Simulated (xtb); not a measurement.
## SiCl4: geometry relaxation (part 1 of 3)

System: SiCl4.
Method: GFN2-xTB (xtb 6.7.1).

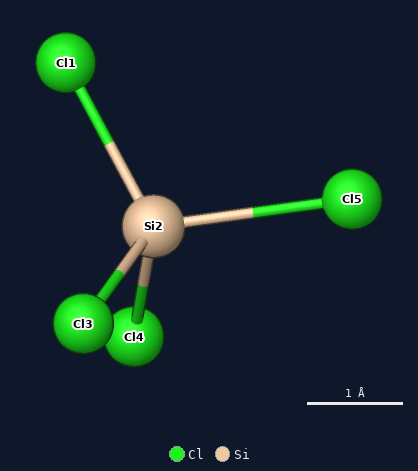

*The structure as given in the input (ball-and-stick view, seen at a tilt; atoms are numbered from 1 in the order of the input).*

**Input (struc.xyz)**
```
5

Cl    -0.995480    -0.138520     1.763520
Si    -0.011730    -0.030490     0.067680
Cl     1.636900    -1.210300     0.124260
Cl    -1.152870    -0.618330    -1.503930
Cl     0.525170     1.974440    -0.367280
```

Run as:
```bash
xtb --chrg 0 --opt vtight --parallel 1 -- struc.xyz > xtb.out
```

**Output**
```
* xtb version 6.7.1
   ID    Z sym.   atoms
    1   17 Cl     1, 3-5
    2   14 Si     2

           -------------------------------------------------
          |                Calculation Setup                |
           -------------------------------------------------

          program call               : xtb --chrg 0 --opt vtight --parallel 1 -- struc.xyz
          coordinate file            : struc.xyz
          omp threads                :                     1

           -------------------------------------------------
          |                 G F N 2 - x T B                 |
           -------------------------------------------------

      * Hamiltonian:
        H0-scaling (s, p, d)           1.850000    2.230000    2.230000
        zeta-weighting                 0.500000
      * Dispersion:
        s8                             2.700000
        a1                             0.520000
        a2                             5.000000
        s9                             5.000000
      * Repulsion:
        kExp                           1.500000    1.000000
        rExp                           1.000000
      * Coulomb:
        alpha                          2.000000
        third order                    shell-resolved
        anisotropic                    true
        a3                             3.000000
        a5                             4.000000
        cn-shift                       1.200000
        cn-exp                         4.000000
        max-rad                        5.000000

          ...................................................
          :                      SETUP                      :
          :.................................................:
          :  # basis functions                  50          :
          :  # atomic orbitals                  45          :
          :  # shells                           15          :
          :  # electrons                        32          :
          :  max. iterations                   250          :
          :  Hamiltonian                  GFN2-xTB          :
          :  restarted?                      false          :
          :  GBSA solvation                  false          :
          :  PC potential                    false          :
          :  electronic temp.          300.0000000     K    :
          :  accuracy                    1.0000000          :
          :  -> integral cutoff          0.2500000E+02      :
          :  -> integral neglect         0.1000000E-07      :
          :  -> SCF convergence          0.1000000E-05 Eh   :
          :  -> wf. convergence          0.1000000E-03 e    :
          :  Broyden damping             0.4000000          :
          :  net charge                          0          :
          :  unpaired electrons                  0          :
          ...................................................

 iter      E             dE          RMSdq      gap      omega  full diag
   1    -19.9836381 -0.199836E+02  0.706E+00    8.03       0.0  T
   2    -20.0629386 -0.793005E-01  0.389E+00    6.08       1.0  T
   3    -20.0890051 -0.260665E-01  0.247E+00    7.06       1.0  T
   4    -20.1051855 -0.161805E-01  0.121E+00    6.14       1.0  T
   5    -20.1116626 -0.647703E-02  0.416E-01    6.37       1.0  T
   6    -20.1118915 -0.228911E-03  0.261E-01    6.40       1.0  T
   7    -20.1122055 -0.314039E-03  0.845E-02    6.47       1.0  T
   8    -20.1121805  0.250395E-04  0.103E-01    6.45       1.0  T
   9    -20.1119717  0.208785E-03  0.225E-01    6.42       1.0  T
  10    -20.1122216 -0.249885E-03  0.407E-02    6.47       1.1  T
  11    -20.1122223 -0.697012E-06  0.387E-02    6.49       1.2  T
  12    -20.1122292 -0.687696E-05  0.670E-03    6.48       6.7  T
  13    -20.1122293 -0.169652E-06  0.281E-03    6.48      15.9  T
  14    -20.1122294 -0.208250E-07  0.888E-04    6.48      50.4  T
  15    -20.1122294 -0.248761E-08  0.462E-04    6.48      96.8  T

   *** convergence criteria satisfied after 15 iterations ***

         #    Occupation            Energy/Eh            Energy/eV
      -------------------------------------------------------------
         1        2.0000           -1.1056900             -30.0874
       ...           ...                  ...                  ...
        10        2.0000           -0.4766554             -12.9705
        11        2.0000           -0.4657893             -12.6748
        12        2.0000           -0.4645666             -12.6415
        13        2.0000           -0.4623273             -12.5806
        14        2.0000           -0.4585525             -12.4778
        15        2.0000           -0.4524635             -12.3122
        16        2.0000           -0.4506123             -12.2618 (HOMO)
        17                         -0.2125217              -5.7830 (LUMO)
        18                         -0.2009185              -5.4673
        19                         -0.1920434              -5.2258
        20                         -0.1514364              -4.1208
        21                         -0.0491162              -1.3365
       ...                                ...                  ...
        45                          0.8317671              22.6335
      -------------------------------------------------------------
                  HL-Gap            0.2380906 Eh            6.4788 eV
             Fermi-level           -0.3315670 Eh           -9.0224 eV

 SCC (total)                   0 d,  0 h,  0 min,  0.015 sec
 SCC setup                      ...        0 min,  0.000 sec (  0.602%)
 Dispersion                     ...        0 min,  0.000 sec (  0.146%)
 classical contributions        ...        0 min,  0.000 sec (  0.127%)
 integral evaluation            ...        0 min,  0.002 sec ( 15.010%)
 iterations                     ...        0 min,  0.008 sec ( 57.417%)
 molecular gradient             ...        0 min,  0.004 sec ( 25.898%)
 printout                       ...        0 min,  0.000 sec (  0.715%)

         :::::::::::::::::::::::::::::::::::::::::::::::::::::
         ::                     SUMMARY                     ::
         :::::::::::::::::::::::::::::::::::::::::::::::::::::
         :: total energy             -20.086158009698 Eh    ::
         :: gradient norm              0.038191842349 Eh/a0 ::
         :: HOMO-LUMO gap              6.478774892682 eV    ::
         ::.................................................::
         :: SCC energy               -20.112226228827 Eh    ::
         :: -> isotropic ES            0.031459087720 Eh    ::
         :: -> anisotropic ES          0.000538696608 Eh    ::
         :: -> anisotropic XC         -0.000608180344 Eh    ::
         :: -> dispersion             -0.006931593518 Eh    ::
         :: repulsion energy           0.026068219130 Eh    ::
         :: add. restraining           0.000000000000 Eh    ::
         :: total charge               0.000000000000 e     ::
         :::::::::::::::::::::::::::::::::::::::::::::::::::::

      -----------------------------------------------------------
     |                   =====================                   |
     |                        A N C O P T                        |
     |                   =====================                   |
     |               Approximate Normal Coordinate               |
     |                Rational Function Optimizer                |
      -----------------------------------------------------------
      -----------------------------------------------------------
     |                   =====================                   |
     |                        A N C O P T                        |
     |                   =====================                   |
     |               Approximate Normal Coordinate               |
     |                Rational Function Optimizer                |
      -----------------------------------------------------------

          ...................................................
          :                      SETUP                      :
          :.................................................:
          :   optimization level         verytight          :
          :   max. optcycles                   200          :
          :   ANC micro-cycles                  20          :
          :   degrees of freedom                 9          :
          :.................................................:
          :   RF solver                   davidson          :
          :   write xtbopt.log                true          :
          :   linear?                        false          :
          :   energy convergence         0.1000000E-06 Eh   :
          :   grad. convergence          0.2000000E-03 Eh/α :
          :   maxmium RF displ.          1.0000000          :
          :   Hlow (freq-cutoff)         0.1000000E-01      :
          :   Hmax (freq-cutoff)         5.0000000          :
          :   S6 in model hess.         20.0000000          :
          ...................................................

generating ANC from exact Hessian ...
Using Lindh-Hessian (1995)
 Shifting diagonal of input Hessian by    7.9184707444172973E-003
 Lowest  eigenvalues of input Hessian
    0.000000    0.000000    0.000000    0.000000    0.000000    0.000000
    0.010000    0.011065    0.012916    0.013592    0.014478    0.158105
    0.317500    0.397452    0.493600
 Highest eigenvalues
    0.013592    0.014478    0.158105    0.317500    0.397452    0.493600

........................................................................
.............................. CYCLE    1 ..............................
........................................................................

 iter      E             dE          RMSdq      gap      omega  full diag
   1    -20.1122294 -0.201122E+02  0.215E-04    6.48       0.0  T
   2    -20.1122294 -0.430838E-10  0.178E-04    6.48     251.8  T
   3    -20.1122294 -0.167375E-09  0.106E-04    6.48     420.8  T
     SCC iter.                  ...        0 min,  0.002 sec
     gradient                   ...        0 min,  0.004 sec
 * total energy  :   -20.0861580 Eh     change       -0.9102479E-09 Eh
   gradient norm :     0.0381911 Eh/α   predicted     0.0000000E+00 (-100.00%)
   displ. norm   :     0.2774982 α      lambda       -0.5545513E-02
   maximum displ.:     0.1516290 α      in ANC's #1, #3, #6, ...

........................................................................
.............................. CYCLE    2 ..............................
........................................................................

 iter      E             dE          RMSdq      gap      omega  full diag
   1    -20.1169006 -0.201169E+02  0.930E-01    6.87       0.0  T
   2    -20.1171310 -0.230410E-03  0.525E-01    6.91       1.0  T
   3    -20.1171429 -0.118398E-04  0.313E-01    6.98       1.0  T
   4    -20.1170827  0.601581E-04  0.229E-01    6.92       1.0  T
   5    -20.1172602 -0.177461E-03  0.924E-02    6.96       1.0  T
   6    -20.1172735 -0.133361E-04  0.645E-02    6.96       1.0  T
   7    -20.1172833 -0.977069E-05  0.424E-02    6.96       1.1  T
   8    -20.1172881 -0.480515E-05  0.166E-02    6.96       2.7  T
   9    -20.1172889 -0.848875E-06  0.673E-03    6.96       6.6  T
  10    -20.1172890 -0.745249E-07  0.148E-03    6.96      30.1  T
  11    -20.1172890 -0.155526E-08  0.891E-04    6.96      50.2  T
  12    -20.1172890 -0.706351E-09  0.195E-04    6.96     229.0  T
     SCC iter.                  ...        0 min,  0.007 sec
     gradient                   ...        0 min,  0.004 sec
 * total energy  :   -20.0891332 Eh     change       -0.2975154E-02 Eh
   gradient norm :     0.0112982 Eh/α   predicted    -0.2986272E-02 (   0.37%)
   displ. norm   :     0.2464047 α      lambda       -0.1648555E-02
   maximum displ.:     0.1848501 α      in ANC's #3, #5, #1, ...

........................................................................
.............................. CYCLE    3 ..............................
........................................................................

 iter      E             dE          RMSdq      gap      omega  full diag
   1    -20.1194619 -0.201195E+02  0.105E+00    6.99       0.0  T
   2    -20.1196310 -0.169089E-03  0.553E-01    6.98       1.0  T
   3    -20.1196588 -0.277631E-04  0.236E-01    6.99       1.0  T
   4    -20.1196044  0.543396E-04  0.165E-01    6.94       1.0  T
   5    -20.1197182 -0.113767E-03  0.799E-02    6.98       1.0  T
   6    -20.1197296 -0.114265E-04  0.472E-02    6.99       1.0  T
   7    -20.1197333 -0.368202E-05  0.348E-02    6.99       1.3  T
   8    -20.1197370 -0.373266E-05  0.118E-02    6.99       3.8  T
   9    -20.1197373 -0.266676E-06  0.751E-03    6.99       6.0  T
  10    -20.1197375 -0.218111E-06  0.679E-04    6.99      65.8  T
  11    -20.1197375 -0.311836E-09  0.439E-04    6.99     101.8  T
     SCC iter.                  ...        0 min,  0.006 sec
     gradient                   ...        0 min,  0.004 sec
 * total energy  :   -20.0887863 Eh     change        0.3468196E-03 Eh
   gradient norm :     0.0165320 Eh/α   predicted    -0.8743256E-03 (-352.10%)
   displ. norm   :     0.1361761 α      lambda       -0.1535330E-02
   maximum displ.:     0.0934980 α      in ANC's #3, #1, #6, ...

........................................................................
.............................. CYCLE    4 ..............................
........................................................................
```

The xtb run behind this (5 atoms in its input) took 0.21 s on one thread of Intel Xeon Platinum 8259CL (Skylake/Cascade Lake). The host was shared with other jobs.
